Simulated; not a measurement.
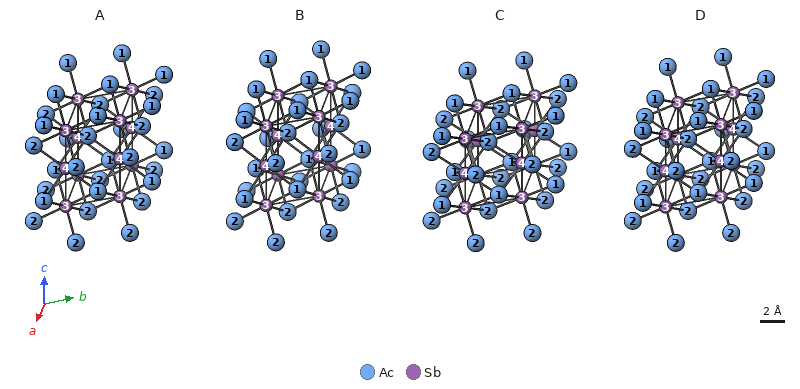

4 geometries from one relaxation of solid AcSb (built on the antiNiAs type) (coarse preliminary run), in shuffled order. Style: ball-and-stick. Shown: the cell of the calculation, from a free direction.

Theory: DFT PBEsol, scalar-relativistic, plane waves, PAW. Settings: plane-wave cutoff 600 eV; k-point mesh 4 × 4 × 4; occupations gaussian; smearing width 0.05 eV; no spin polarisation; cell relaxed at fixed volume; force threshold 0.04 eV/Å; at most 40 steps.

Order the frames from highest to lowest energy.

Answer. C, D, A, B. They are steps 0, 1, 2, 4, at +75.5 meV per atom, +32.0 meV per atom, +12.1 meV per atom relative to the last. No atom moves by more than 0.005 Å relative to the cell. The drawn cell changes at constant volume: a = b 5.158 → 4.805 Å (−6.9 %), c 7.189 → 8.286 Å (+15.3 %). Near-neighbour distances that change, for instance: Ac1–Sb3 3.478 → 3.462 Å. Bond angles that change, for instance: Sb3–Ac1–Sb4 62.2° → 73.5°, Ac1–Sb3–Ac1 95.7° → 87.9°, Sb3–Ac1–Sb3 95.7° → 87.9°. The space group stays P6_3/mmc (No. 194). The energy falls by 75.5 meV per atom in 3 accepted moves (4 points after the start). All forces vanish by symmetry, so only the cell relaxes. Pressure: −5.06 GPa at the start and −4.38 GPa at the end. At 1 point the geometry stayed and the basis and grid were re-selected for the new cell (energy shift of 0.1 meV per atom at most each time).

The PBEsol fixed-volume relaxation behind this (4 atoms in its input) took 37 s on 4 threads (processor not recorded). Launch command: `dft run input.yaml --threads 4 --pin off --max-ram 4096MiB --backend cpu --events-out ev --progress --plain --runs-dir out`. The program was a development build.
